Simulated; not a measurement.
# Sc2Al: one candidate of a structure search

Aim: relax a trial structure of Sc2Al and see where it ends.

Method: DFT PBE, scalar-relativistic, plane waves, PAW.

2 further runs of the same task are left out: 1 that didn't finish, 1 set aside as unsound or not needed.

**1. The starting structure**

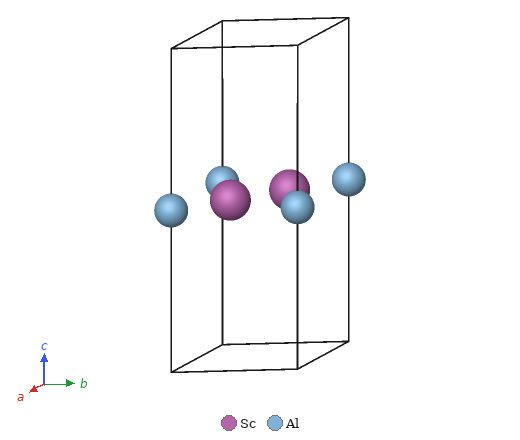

The starting structure, seen slightly off an axis (scandium pink, aluminium light blue). Atoms on the faces are drawn again on the opposite ones.

Coordinates:

```
Sc Al
1.0
     5.33645    0.00000    0.00000
    -2.66822    4.62150    0.00000
     0.00000    0.00000   14.00000
Sc Al
2 1
Cartesian
  0.0000 3.0810 7.0000
  2.6682 1.5405 7.0000
  0.0000 0.0000 7.0000
```

The cell is invented: random sheet by layer group and Wyckoff sites. The dimensions are guesses.

It is a sheet, periodic along a and b, with vacuum along c; volumes and pressures of the box carry no meaning, and space groups named for it are those of the box.

**2. A first look at the guess**

File input.yaml:

```yaml
crystal:
  lattice:
    - [5.336447, 0.0, 0.0]
    - [-2.668223, 4.621499, 0.0]
    - [0.0, 0.0, 14.0]
  atoms:
    - { symbol: Sc, position: [0.33333333, 0.66666667, 0.5] }
    - { symbol: Sc, position: [0.66666667, 0.33333333, 0.5] }
    - { symbol: Al, position: [0.0, 0.0, 0.5] }
  periodic: [true, true, false]
basis:
  ecutwfc: 420
kpoints:
  mp_grid: { grid: [6, 6, 1] }
hamiltonian:
  xc: pbe
scf:
  occupations: { method: gaussian, width: 0.1 }
  lower_state_search: "off"
output:
  forces: true
  stress: true
  eigenvalues: true
```

Launch:

```sh
dft run input.yaml --threads 1 --pin off --max-ram 2048MiB --backend cpu --events-out ev --progress --plain --runs-dir out
```

Log, shortened:

```text
[...]
SCF converged after 7 iterations
Free energy (F): -4806.023327 eV
[...]
E sigma→0 (E₀):  -4806.008661 eV
Entropy (-TS):   -0.029332 eV (-9.777 meV/atom)
Fermi energy:    -3.842725 eV
[...]
--- Forces (eV/Å), atoms counted from 1 ---
  atom   1  Sc    -0.00000000    -0.00000000     0.00000000
  atom   2  Sc    -0.00000000     0.00000000     0.00000000
  atom   3  Al     0.00000000     0.00000000     0.00000000
[...]
--- 2D stress c σ (N/m, compression-positive) ---
       -2.272367      -0.000000       0.000000
       -0.000000      -2.272367       0.000000
        0.000000       0.000000       0.000000
  P = ½ c Tr σ = -2.2724 N/m
--- Band table (eV; the first three rows and the last of 7) ---
  k-point 0: bands = ["-54.2028", "-54.1459", "-33.0892", "-33.0349", "-32.7735", "-32.7735", "-32.5446", "-32.5446", "-9.1309", "-4.7545", "-4.7545", "-4.2582", "-3.5783", "-3.3589", "-3.3589", "-3.1907", "-3.1907"]
[...]
```

It took 5.6 s on 1 thread of Arm Neoverse V1, shared host; peak memory 0.57 GiB.

The probe gives largest force 0.00 eV/Å, gap on this mesh none (metal). A guess like this is first relaxed loosely on the coarse mesh.

**3. Rough relaxation on the coarse mesh**

input.yaml, as its differences from that of step 2:

```diff
@@ -23 +23,6 @@
   eigenvalues: true
+relax:
+  adjacent_minimum: "off"
+  f_tol: 0.04
+  max_steps: 70
+  cell: { stress_2d_tol: 0.16 }
```

Launch:

```sh
dft run input.yaml --threads 1 --pin off --max-ram 2048MiB --backend cpu --events-out ev --progress --plain --runs-dir out
```

Log:

```text
Warning: crystal.periodic: the lattice vector that does not repeat stood 0.000° off the slab's normal, 14.000 Å along it as the deck builds it. The run solves the slab on a vector along the normal, 23.800 Å long, with every atom where it was (on the deck's vector they left 14.00 Å outside them, and the widest stretch free of ions among them is 0.00 Å). A fractional position that the run reports is one of the run's cell, which starts as this one, and not of the deck's: it goes into a deck with that cell's vectors. The slab on that cell runs as it stands in a deck that lists each atom with its symbol and moment, types crystal.periodic and leaves out crystal.checkpoint, crystal.saddle_side, crystal.structure_sha256, crystal.space_group, crystal.setting, crystal.reduce_to_primitive, crystal.supercell, crystal.defects and each atom's wyckoff. Where those keys changed the vectors of the plane, lay the indices of each lattice_plane and lattice_line anew on these rows. Along the normal they count this vector already. An outside_sphere can name other atoms there (type this run's as sites). In the order of the run's atom list the slab is: crystal.lattice: [[5.336447, 0.0, 0.0], [-2.668223, 4.621499, 0.0], [0.0, -0.0, 23.8]]; position: [0.33333333, 0.6666666700000001, 0.29411764705882354]; position: [0.6666666700000001, 0.33333333000000004, 0.29411764705882354]; position: [0.0, 0.0, 0.29411764705882354];
Warning: RAYON_NUM_THREADS=1 ignored (pool sized by the plan → 1); use --threads N
crystal.periodic: the lattice vector that does not repeat stood 0.000° off the slab's normal, 14.000 Å along it as the deck builds it. The run solves the slab on a vector along the normal, 23.800 Å long, with every atom where it was (on the deck's vector they left 14.00 Å outside them, and the widest stretch free of ions among them is 0.00 Å). A fractional position that the run reports is one of the run's cell, which starts as this one, and not of the deck's: it goes into a deck with that cell's vectors. The slab on that cell runs as it stands in a deck that lists each atom with its symbol and moment, types crystal.periodic and leaves out crystal.checkpoint, crystal.saddle_side, crystal.structure_sha256, crystal.space_group, crystal.setting, crystal.reduce_to_primitive, crystal.supercell, crystal.defects and each atom's wyckoff. Where those keys changed the vectors of the plane, lay the indices of each lattice_plane and lattice_line anew on these rows. Along the normal they count this vector already. An outside_sphere can name other atoms there (type this run's as sites). In the order of the run's atom list the slab is: crystal.lattice: [[5.336447, 0.0, 0.0], [-2.668223, 4.621499, 0.0], [0.0, -0.0, 23.8]]; position: [0.33333333, 0.6666666700000001, 0.29411764705882354]; position: [0.6666666700000001, 0.33333333000000004, 0.29411764705882354]; position: [0.0, 0.0, 0.29411764705882354];
Engine: dft, aarch64-unknown-linux-gnu
Pseudopotentials: kind: paw
Pseudopotential: Sc, paw, valence charge 11, recommended cutoff 420 eV (normal), Sc.paw
Pseudopotential: Al, paw, valence charge 3, recommended cutoff 420 eV (normal), Al.paw
Functional definition: PBE
  parameter kappa = 0.804
  parameter beta = 0.06672455060314922
  exchange = pbe_x(kappa = kappa, mu = beta*pi^2/3)
  correlation = pbe_c(beta = beta)
Crystal: 3 atoms, lattice volume = 586.965 Å³
Basis set: ecut = 420 eV, 11461 PW (Γ), exchange–correlation on 72×72×320 points (8 copies of the dense FFT grid, shifted against one another)
Bands: 17, of which v1, the nominal top of the filled ones, is band 13 counted from 1 (12 counted from 0)
Symmetry: 24 space group operations
Space group: P6/mmm (ITA 191), of the structure as read, at distance tolerance 8.4e-5 Å
k-points: 7 of 36
Non-local potential: Sc, projectors of the file, l = 0: 3, l = 1: 2, l = 2: 3, l = 3: 1
Non-local potential: Al, projectors of the file, l = 0: 2, l = 1: 2, l = 2: 1
PAW form: soft (Blöchl's): semilocal exchange-correlation on the pseudo side does not see the compensation charge
PAW one-centre angular grid: Sc, 590 points (default); XC on 64 Gauss nodes
PAW one-centre angular grid: Al, 110 points (default); XC on 64 Gauss nodes
Initial density: superposition of atomic densities (neutral atoms: chi_scale 0, normalization atom), corrected by the library's trained network
Initial wavefunctions: pseudopotential atomic-orbital guess
Functional: x = pbe(κ = 0.804, μ = 0.2195149727645171), c = pbe(β = 0.06672455060314922)
SCF iter   1: F=—  HF=-4806.030637 eV  |F-HF|=—  |Δ(HF+E_count)|=         —  Δρ=2.38e-3  dr2=6.15e-2  ethr=1.77e-3  ⟨swp⟩=9.6  Hψ=807  notcnv=0
preconditioner: auto → LDOS  [metal: Δε(μ)=0.003 eV  Ē_g=2.313 eV  σ=0.100 eV  W_gap=0.01  n_scr=54 (ndim 8)  ℏωp=4.6 eV  f_vac=0.752  D(μ)=5.79/eV (n_scr^D=10)  β→1.0]
SCF iter   2: F=—  HF=-4806.023153 eV  |F-HF|=—  |Δ(HF+E_count)|=   7.48e-3  Δρ=1.28e-3  dr2=8.78e-3  ethr=2.46e-4  ⟨swp⟩=3.3  Hψ=325  notcnv=0
SCF iter   3: F=—  HF=-4806.022990 eV  |F-HF|=—  |Δ(HF+E_count)|=   1.63e-4  Δρ=3.17e-4  dr2=8.79e-4  ethr=3.51e-5  ⟨swp⟩=3.6  Hψ=280  notcnv=0
SCF iter   4: F=—  HF=-4806.023134 eV  |F-HF|=—  |Δ(HF+E_count)|=   1.44e-4  Δρ=1.04e-4  dr2=4.90e-5  ethr=3.52e-6  ⟨swp⟩=3.0  Hψ=194  notcnv=0
SCF iter   5: F=—  HF=-4806.023312 eV  |F-HF|=—  |Δ(HF+E_count)|=   1.78e-4  Δρ=3.47e-5  dr2=5.63e-6  ethr=1.96e-7  ⟨swp⟩=3.0  Hψ=208  notcnv=0
SCF iter   6: F=—  HF=-4806.023326 eV  |F-HF|=—  |Δ(HF+E_count)|=   1.39e-5  Δρ=6.12e-6  dr2=2.35e-7  ethr=2.25e-8  ⟨swp⟩=3.6  Hψ=238  notcnv=0
SCF iter   7: F=-4806.023327 eV  HF=-4806.023327 eV  |F-HF|=3.67e-8  |Δ(HF+E_count)|=   6.97e-7  Δρ=1.03e-6  dr2=4.97e-9  ethr=4.00e-10  ⟨swp⟩=10.1  Hψ=653  notcnv=0
SCF 1 converged in 7 iterations: F = -4806.023327 eV  dr2 = 4.97e-9
relax step   1: F+E_penalty+E_count = -4806.02332665 eV  Δ(F+E_penalty+E_count) = +0.000e0 eV  max|allowed force component| = 6.476e-17 eV/Å  Δτ_max = 0.0000 Å  P = -2.272 N/m  Ω = 586.965 Å³  fix = [c, alpha, beta]  reactions: c -0.000 N/m  (7 SCF iters, dr2 threshold 1.00e-7 eV, accepted)
Crystal: 3 atoms, lattice volume = 553.963 Å³
Basis set: ecut = 420 eV, 10837 PW (Γ), exchange–correlation on 72×72×320 points (8 copies of the dense FFT grid, shifted against one another)
Initial density: handed on by an earlier stage of this run
Initial wavefunctions: those handed on with the density
iter 1 solved again at ethr=1.65e-4 eV; its pass at ethr=3.10e-3 eV (dr2=4.12e-2 eV) is discarded
SCF iter   1: F=—  HF=-4806.178327 eV  |F-HF|=—  |Δ(HF+E_count)|=         —  Δρ=1.57e-3  dr2=4.22e-2  ethr=1.65e-4  ⟨swp⟩=2.0  Hψ=1034  notcnv=0
preconditioner: auto → LDOS  [insulator: Δε(μ)=0.102 eV  Ē_g=2.335 eV  σ=0.100 eV  W_gap=0.51  n_scr=54 (ndim 8)  ℏωp=4.7 eV  f_vac=0.752  D(μ)=4.77/eV (n_scr^D=8)  ε∞_Penn≈5.1  β→1.0]
SCF iter   2: F=—  HF=-4806.162209 eV  |F-HF|=—  |Δ(HF+E_count)|=   1.61e-2  Δρ=5.15e-4  dr2=1.79e-3  ethr=1.65e-4  ⟨swp⟩=2.0  Hψ=170  notcnv=0
SCF iter   3: F=—  HF=-4806.163748 eV  |F-HF|=—  |Δ(HF+E_count)|=   1.54e-3  Δρ=2.51e-4  dr2=3.22e-4  ethr=7.16e-6  ⟨swp⟩=2.3  Hψ=206  notcnv=0
SCF iter   4: F=—  HF=-4806.163835 eV  |F-HF|=—  |Δ(HF+E_count)|=   8.67e-5  Δρ=1.09e-4  dr2=8.02e-5  ethr=1.29e-6  ⟨swp⟩=3.1  Hψ=229  notcnv=0
SCF iter   5: F=—  HF=-4806.163871 eV  |F-HF|=—  |Δ(HF+E_count)|=   3.59e-5  Δρ=2.28e-5  dr2=3.16e-6  ethr=3.21e-7  ⟨swp⟩=2.6  Hψ=193  notcnv=0
SCF iter   6: F=—  HF=-4806.163874 eV  |F-HF|=—  |Δ(HF+E_count)|=   3.22e-6  Δρ=1.42e-5  dr2=1.26e-6  ethr=1.20e-9  ⟨swp⟩=10.3  Hψ=672  notcnv=0
SCF iter   7: F=-4806.163874 eV  HF=-4806.163874 eV  |F-HF|=1.30e-7  |Δ(HF+E_count)|=   2.21e-8  Δρ=3.95e-6  dr2=5.46e-8  ethr=1.20e-9  ⟨swp⟩=3.9  Hψ=465  notcnv=0
SCF 2 converged in 7 iterations: F = -4806.163874 eV  dr2 = 5.46e-8
relax step   2: F+E_penalty+E_count = -4806.16387445 eV  Δ(F+E_penalty+E_count) = -1.405e-1 eV  max|allowed force component| = 3.392e-17 eV/Å  Δτ_max = 0.0000 Å  P = -0.884 N/m  Ω = 553.963 Å³  energy of the carried Pulay correction = +8.010e-4 eV  fix = [c, alpha, beta]  reactions: c -0.000 N/m  (7 SCF iters, dr2 threshold 3.00e-7 eV, accepted)
Crystal: 3 atoms, lattice volume = 534.395 Å³
Basis set: ecut = 420 eV, 10597 PW (Γ), exchange–correlation on 72×72×320 points (8 copies of the dense FFT grid, shifted against one another)
iter 1 solved again at ethr=7.58e-5 eV; its pass at ethr=3.10e-3 eV (dr2=1.90e-2 eV) is discarded
SCF iter   1: F=—  HF=-4806.189485 eV  |F-HF|=—  |Δ(HF+E_count)|=         —  Δρ=1.07e-3  dr2=1.93e-2  ethr=7.58e-5  ⟨swp⟩=2.0  Hψ=1014  notcnv=0
preconditioner: auto → LDOS  [insulator: Δε(μ)=0.148 eV  Ē_g=2.377 eV  σ=0.100 eV  W_gap=0.66  n_scr=54 (ndim 8)  ℏωp=4.8 eV  f_vac=0.754  D(μ)=4.22/eV (n_scr^D=8)  ε∞_Penn≈5.1  β→1.0]
SCF iter   2: F=—  HF=-4806.182345 eV  |F-HF|=—  |Δ(HF+E_count)|=   7.14e-3  Δρ=3.25e-4  dr2=7.88e-4  ethr=7.58e-5  ⟨swp⟩=2.0  Hψ=150  notcnv=0
SCF iter   3: F=—  HF=-4806.183049 eV  |F-HF|=—  |Δ(HF+E_count)|=   7.04e-4  Δρ=1.44e-4  dr2=1.02e-4  ethr=3.15e-6  ⟨swp⟩=2.1  Hψ=207  notcnv=0
SCF iter   4: F=—  HF=-4806.183157 eV  |F-HF|=—  |Δ(HF+E_count)|=   1.07e-4  Δρ=6.78e-5  dr2=2.46e-5  ethr=4.09e-7  ⟨swp⟩=3.4  Hψ=240  notcnv=0
SCF iter   5: F=—  HF=-4806.183156 eV  |F-HF|=—  |Δ(HF+E_count)|=   4.25e-7  Δρ=1.63e-5  dr2=1.24e-6  ethr=9.84e-8  ⟨swp⟩=2.3  Hψ=173  notcnv=0
SCF iter   6: F=—  HF=-4806.183157 eV  |F-HF|=—  |Δ(HF+E_count)|=   6.23e-7  Δρ=8.07e-6  dr2=3.24e-7  ethr=1.20e-9  ⟨swp⟩=9.1  Hψ=657  notcnv=0
SCF iter   7: F=-4806.183157 eV  HF=-4806.183157 eV  |F-HF|=2.51e-8  |Δ(HF+E_count)|=   4.43e-8  Δρ=2.79e-6  dr2=2.36e-8  ethr=1.20e-9  ⟨swp⟩=5.3  Hψ=447  notcnv=0
SCF 3 converged in 7 iterations: F = -4806.183157 eV  dr2 = 2.36e-8
relax step   3: F+E_penalty+E_count = -4806.18315687 eV  Δ(F+E_penalty+E_count) = -1.928e-2 eV  max|allowed force component| = 9.252e-18 eV/Å  Δτ_max = 0.0000 Å  P = +0.191 N/m  Ω = 534.395 Å³  energy of the carried Pulay correction = +1.298e-3 eV  fix = [c, alpha, beta]  reactions: c +0.000 N/m  (7 SCF iters, dr2 threshold 3.00e-7 eV, accepted)
Crystal: 3 atoms, lattice volume = 537.792 Å³
iter 1 solved again at ethr=2.59e-6 eV; its pass at ethr=3.10e-3 eV (dr2=6.47e-4 eV) is discarded
SCF iter   1: F=—  HF=-4806.184006 eV  |F-HF|=—  |Δ(HF+E_count)|=         —  Δρ=1.98e-4  dr2=6.58e-4  ethr=2.59e-6  ⟨swp⟩=3.1  Hψ=942  notcnv=0
preconditioner: auto → LDOS  [insulator: Δε(μ)=0.101 eV  Ē_g=2.342 eV  σ=0.100 eV  W_gap=0.51  n_scr=54 (ndim 8)  ℏωp=4.8 eV  f_vac=0.756  D(μ)=5.00/eV (n_scr^D=8)  ε∞_Penn≈5.2  β→1.0]
SCF iter   2: F=—  HF=-4806.183758 eV  |F-HF|=—  |Δ(HF+E_count)|=   2.47e-4  Δρ=6.17e-5  dr2=1.68e-5  ethr=2.59e-6  ⟨swp⟩=2.3  Hψ=151  notcnv=0
SCF iter   3: F=—  HF=-4806.183852 eV  |F-HF|=—  |Δ(HF+E_count)|=   9.36e-5  Δρ=2.31e-5  dr2=4.79e-6  ethr=6.72e-8  ⟨swp⟩=3.1  Hψ=212  notcnv=0
SCF iter   4: F=—  HF=-4806.183853 eV  |F-HF|=—  |Δ(HF+E_count)|=   8.63e-7  Δρ=7.21e-6  dr2=3.38e-7  ethr=1.92e-8  ⟨swp⟩=2.4  Hψ=167  notcnv=0
SCF iter   5: F=-4806.183853 eV  HF=-4806.183853 eV  |F-HF|=7.02e-8  |Δ(HF+E_count)|=   5.03e-7  Δρ=2.08e-6  dr2=1.41e-8  ethr=3.64e-10  ⟨swp⟩=8.9  Hψ=644  notcnv=0
SCF 4 converged in 5 iterations: F = -4806.183853 eV  dr2 = 1.41e-8
relax step   4: F+E_penalty+E_count = -4806.18385341 eV  Δ(F+E_penalty+E_count) = -6.965e-4 eV  max|allowed force component| = 6.168e-17 eV/Å  Δτ_max = 0.0000 Å  P = -0.013 N/m  Ω = 537.792 Å³  energy of the carried Pulay correction = +1.211e-3 eV  fix = [c, alpha, beta]  reactions: c -0.000 N/m  (5 SCF iters, dr2 threshold 9.09e-8 eV, accepted)
Initial wavefunctions: pseudopotential atomic-orbital guess (no wavefunctions were taken with the density)
iter 1 solved again at ethr=7.77e-7 eV; its pass at ethr=3.10e-3 eV (dr2=1.94e-4 eV) is discarded
SCF iter   1: F=—  HF=-4806.182889 eV  |F-HF|=—  |Δ(HF+E_count)|=         —  Δρ=4.02e-5  dr2=1.09e-6  ethr=7.77e-7  ⟨swp⟩=5.6  Hψ=1283  notcnv=0
preconditioner: auto → LDOS  [insulator: Δε(μ)=0.108 eV  Ē_g=2.345 eV  σ=0.100 eV  W_gap=0.54  n_scr=54 (ndim 8)  ℏωp=4.8 eV  f_vac=0.756  D(μ)=4.88/eV (n_scr^D=8)  ε∞_Penn≈5.2  β→1.0]
SCF iter   2: F=—  HF=-4806.182865 eV  |F-HF|=—  |Δ(HF+E_count)|=   2.41e-5  Δρ=6.79e-6  dr2=2.36e-7  ethr=4.36e-9  ⟨swp⟩=3.1  Hψ=237  notcnv=0
SCF iter   3: F=—  HF=-4806.182865 eV  |F-HF|=—  |Δ(HF+E_count)|=   9.54e-8  Δρ=2.12e-6  dr2=1.83e-8  ethr=9.43e-10  ⟨swp⟩=3.6  Hψ=277  notcnv=0
SCF iter   4: F=—  HF=-4806.182865 eV  |F-HF|=—  |Δ(HF+E_count)|=   4.43e-8  Δρ=3.67e-7  dr2=3.60e-10  ethr=7.32e-11  ⟨swp⟩=3.3  Hψ=229  notcnv=0
SCF iter   5: F=-4806.182865 eV  HF=-4806.182865 eV  |F-HF|=1.21e-9  |Δ(HF+E_count)|=   5.50e-9  Δρ=1.42e-7  dr2=9.11e-11  ethr=1.23e-12  ⟨swp⟩=7.1  Hψ=594  notcnv=0
SCF 5 converged in 5 iterations: F = -4806.182865 eV  dr2 = 9.11e-11
relax step   5: F+E_penalty+E_count = -4806.18286455 eV  Δ(F+E_penalty+E_count) = +9.889e-4 eV  max|allowed force component| = 7.093e-17 eV/Å  Δτ_max = 0.0000 Å  P = -0.017 N/m  Ω = 537.792 Å³  fix = [c, alpha, beta]  reactions: c -0.000 N/m  stress off target by 1.70e-2 N/m on what of the cell is left free  SCF on the basis re-selected at this cell (its energy is not comparable with the rows above)  (5 SCF iters)
basis re-selected at this cell: Δ(F+E_penalty+E_count) = +9.889e-4 eV, ΔP = -0.004 N/m vs the last step (what re-selecting the basis moved, of the pressure what is left beyond the Pulay correction that the steps carried, after the strain that the cell walked since its last selection, with what the two solves' SCF thresholds leave and, on support functions, any second-order correction that the steps lacked; it is no measure of the basis error at this ecutwfc). This SCF's stress stands 1.70e-2 N/m from its target on what of the cell is left free (relax.cell.stress_2d_tol is 1.60e-1 N/m) and its largest allowed force component is 7.09e-17 eV/Å (relax.f_tol is 4.00e-2 eV/Å): within both
SCF converged after 5 iterations
Free energy (F): -4806.182865 eV
Harris-Foulkes:  -4806.182865 eV  (|F-HF|=1.21e-9)
Internal energy: -4806.158483 eV  (E = F + TS)
E sigma→0 (E₀):  -4806.170674 eV
Entropy (-TS):   -0.024381 eV (-8.127 meV/atom)
Fermi energy:    -3.783373 eV
--- Per-component energies (eV) ---
  E_band       = -656.082848
  E_kinetic    = 540.434700
  E_local      = -15230.752385  (includes V_loc(G=0)·N_el)
  E_nonlocal   = 179.966567
  E_hartree    = 7186.770935
  E_xc         = -244.542680
  E_vxc        = -282.039212  (∫ρ·V_xc dr)
  E_paw        = -2379.326792  (= ΣΔE_a)
  E_vpaw       = -237.234791  (= ΣTr[D̂ρ^β])
  E_aug_tail   = 0.000018  (compensation charges beyond the density's cutoff)
  E_ewald      = 5141.291153
  E_smearing   = -0.024381  (= −TS)
  E_closure    = 0.000000  (closes the sum)
  Σ components = -4806.182865   (vs F -4806.182865, Δ=0.00e0)
--- Forces (eV/Å), atoms counted from 1 ---
  atom   1  Sc     0.00000000     0.00000000     0.00000000
  atom   2  Sc    -0.00000000    -0.00000000     0.00000000
  atom   3  Al     0.00000000    -0.00000000     0.00000000
  max |Σ_I F_I| component: 9.25e-18 eV/Å
--- 2D stress c σ (N/m, compression-positive) ---
       -0.016969      -0.000000       0.000000
       -0.000000      -0.016969       0.000000
        0.000000       0.000000       0.000000
  P = ½ c Tr σ = -0.0170 N/m
--- Band table (eV; the first three rows and the last of 7) ---
  k-point 0: bands = ["-53.8925", "-53.7969", "-32.8039", "-32.7181", "-32.5255", "-32.5255", "-32.1838", "-32.1838", "-9.3246", "-4.8065", "-4.8065", "-4.3909", "-3.5906", "-3.2715", "-3.2715", "-2.9689", "-2.9689"]
  k-point 1: bands = ["-53.8869", "-53.8026", "-32.7989", "-32.7231", "-32.5338", "-32.5095", "-32.2008", "-32.1751", "-9.1059", "-5.2511", "-4.6793", "-4.3732", "-3.4759", "-3.4085", "-3.3245", "-3.1966", "-2.9902"]
  k-point 2: bands = ["-53.8724", "-53.8172", "-32.7858", "-32.7362", "-32.5494", "-32.4712", "-32.2412", "-32.1589", "-8.5471", "-5.9799", "-4.4072", "-4.3824", "-3.9335", "-3.6205", "-3.2166", "-3.1811", "-2.9939"]
  k-point 6: bands = ["-53.8449", "-53.8449", "-32.7610", "-32.7610", "-32.5738", "-32.3562", "-32.3562", "-32.1354", "-8.0456", "-5.6308", "-5.6308", "-4.5621", "-3.4482", "-3.3195", "-3.3195", "-3.0469", "-3.0469"]
--- Relaxed structure (4 steps of the walk, 4 accepted, 1 SCFs on fresh bases) ---
  F+E_penalty+E_count = -4806.18286455 eV   max|allowed force component| = 7.093e-17 eV/Å   (the final SCF, on the basis selected at the relaxed cell)
  cell:  # Å, volume = 537.7923 Å³
    - [5.108030437958449, -2.7631892926827207e-7, 0.0]
    - [-2.5540149796800122, 4.423684260735634, 0.0]
    - [0.0, 0.0, 23.8]
  atoms:
    - { symbol: Sc, position: [0.33333333333333337, 0.6666666666666667, 0.29411764705882354] }
    - { symbol: Sc, position: [0.6666666666666667, 0.33333333333333337, 0.29411764705882354] }
    - { symbol: Al, position: [8.795464099719815e-35, 1.1575910067457397e-34, 0.29411764705882354] }
```

Run time: 30 s. Hardware: 1 thread of Arm Neoverse V1, shared host; peak memory 0.58 GiB.

Relaxation path:

```
step  energy from step 1 (eV/cell)  largest force component (eV/Å)  area (Å²)
   1                        0.0000                          0.0000     24.662
   2                       -0.1405                          0.0000     23.276
   3                       -0.1598                          0.0000     22.454
   4                       -0.1605                          0.0000     22.596
   5                       -0.1595                          0.0000     22.596
```

Step 1 is the start. The plane-wave basis is chosen anew at step 5, where the geometry repeats and the energy can jump. The program itself set the box along c to 23.8 Å, to cut off the images.

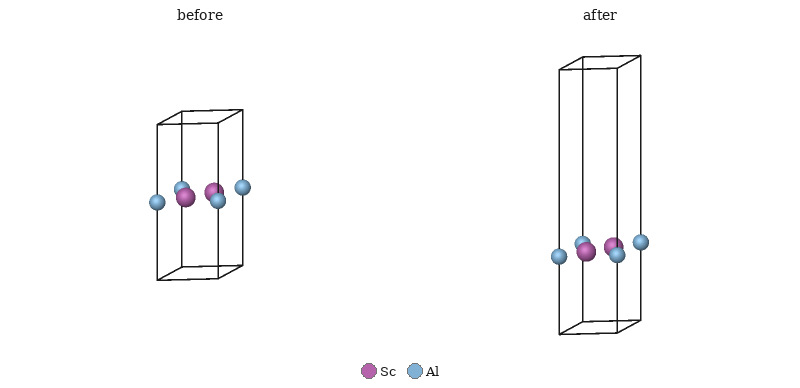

The sheet before (left) and after (right) the relaxation, at one scale.

```
                                                 before            after
                                 a (Å)            5.336            5.108
                                 b (Å)            5.336            5.108
                                 γ (°)            120.0            120.0
                        area (Å²/atom)             8.22             7.53
thickness between outermost nuclei (Å)             0.00             0.00
                 shortest distance (Å)            3.081            2.949
                           layer group  p6/mmm (No. 80)  p6/mmm (No. 80)
```

[end of part 1 of 2]
